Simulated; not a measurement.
# C$_{9}$H$_{7}$NO$_{2}$Ru (Ru(C5H4Me)(CO)2(CN)): what the fields show

Input

```
crystal:
  periodic: [false, false, false]
  atoms:
    - {symbol: Ru, position_ang: [-0.152401, 0.537457, -0.833038]}
    - {symbol: C, position_ang: [0.317204, -0.651713, 1.041659]}
    - {symbol: C, position_ang: [0.887712, -2.032789, 1.070284]}
    - {symbol: C, position_ang: [1.039540, 0.593186, 1.085858]}
    - {symbol: C, position_ang: [0.110049, 1.674885, 1.114211]}
    - {symbol: C, position_ang: [-1.212744, 1.105721, 1.101005]}
    - {symbol: C, position_ang: [-1.081527, -0.307983, 1.060438]}
    - {symbol: H, position_ang: [0.265046, -2.723174, 0.482858]}
    - {symbol: H, position_ang: [0.936187, -2.409873, 2.105888]}
    - {symbol: H, position_ang: [1.905934, -2.051353, 0.656283]}
    - {symbol: H, position_ang: [2.126472, 0.688169, 1.091090]}
    - {symbol: H, position_ang: [0.354487, 2.735199, 1.167460]}
    - {symbol: H, position_ang: [-2.150531, 1.660868, 1.116870]}
    - {symbol: H, position_ang: [-1.902368, -1.023115, 1.002398]}
    - {symbol: C, position_ang: [1.318973, 0.367780, -1.959455]}
    - {symbol: O, position_ang: [2.258577, 0.258952, -2.616920]}
    - {symbol: C, position_ang: [-0.940170, 1.798812, -1.964877]}
    - {symbol: O, position_ang: [-1.437737, 2.598846, -2.626701]}
    - {symbol: C, position_ang: [-1.051812, -0.946573, -1.812079]}
    - {symbol: N, position_ang: [-1.590883, -1.873291, -2.283223]}
basis:
  gaussian: {orbitals: def2-TZVP, initial_orbitals: start.molden}
hamiltonian: {xc: pbe0, dispersion: d4}
scf: {omitted_lower_state_checks: [starts]}
output: {orbitals: {seedname: orbitals}}
```

Run with:

```sh
dft run in.yaml --threads 4 --pin off --events-out ev --progress --plain --max-ram 6963MiB
```

Geometry: r2SCAN-D4/def2-SVP; core potentials replace the inner electrons of Ru.

Level of theory: RKS PBE0-D4/def2-TZVP.

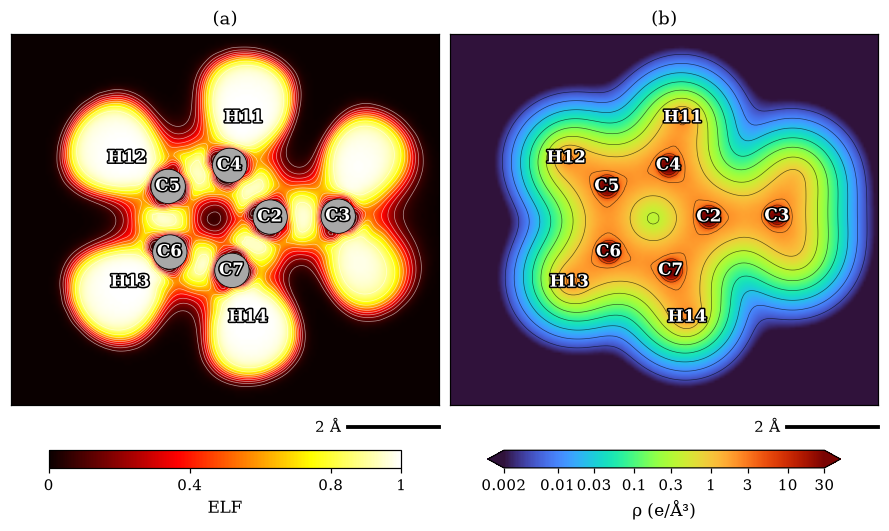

Figure 1. (a) ELF; (b) electron density on the plane of atoms C4, C5 and H12. Grey discs cover the atomic cores in the ELF map.

**Interpret the plot.**

The section cuts through C and H sites.
C–C (1.42 Å): ρ is about 2 e/Å³ halfway; the ELF peaks at about 0.95 between the atoms, as expected for localised, covalent bonding.
C–H (1.09 Å): ρ is about 2 e/Å³ halfway; the ELF climbs to about 1 towards the hydrogen, as it does in any bond to H: an ordinary covalent bond to hydrogen.
C–C (1.49 Å): ρ is about 1.8 e/Å³ halfway; the ELF peaks at about 0.95 between the atoms; a covalent bond.

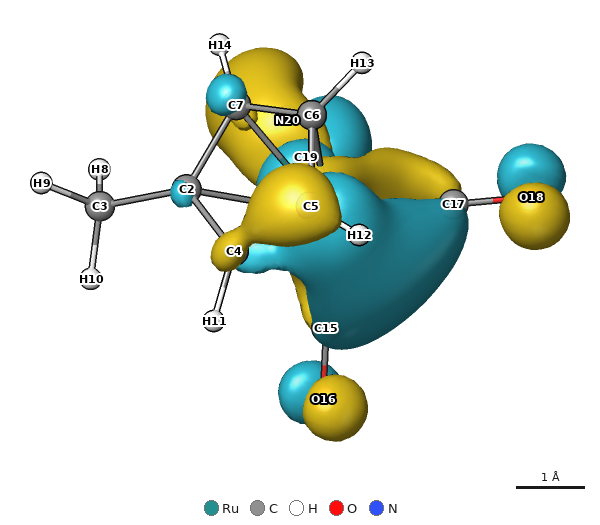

Figure 2. The HOMO−1 at ±0.1 Å⁻³ᐟ² (yellow and cyan are the two phases), seen from one side.

**Where does this orbital lie, and at what energy?**

It lies mainly on Ru1 (about 40 %), N20 (about 15 %), C19 (about 10 %) and C5 (about 5 %). Its energy is −7.47 eV.

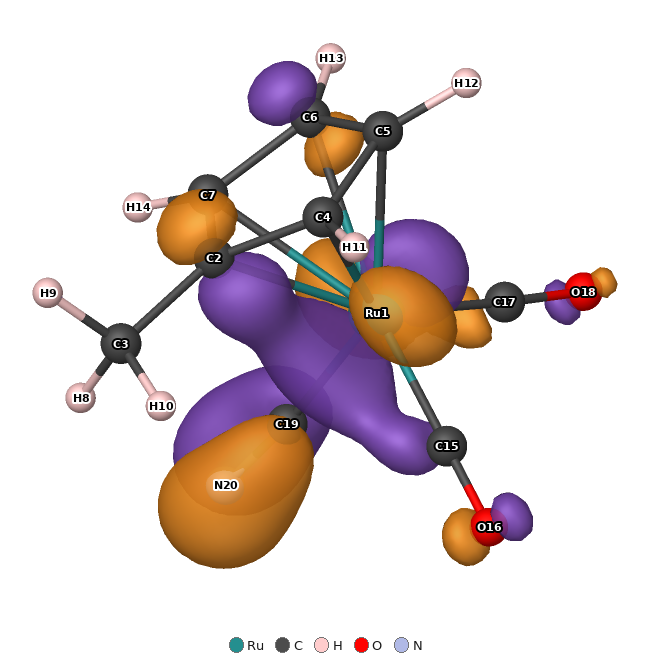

Figure 3. The HOMO at ±0.15 Å⁻³ᐟ² (orange and purple are the two phases), seen at a tilt.

**What is the character of this orbital?**

Its weight (Hirshfeld) is mainly on Ru1 (about 35 %), N20 (about 25 %), C19 (about 10 %) and C2 (about 5 %). Its energy is −7.21 eV.

Time and hardware: the PBE0-D4/def2-TZVP single point behind this (20 atoms in its input) took 28 s (wall time) on 4 threads of Arm Neoverse V2. The host was shared with other jobs. The program was a development build.
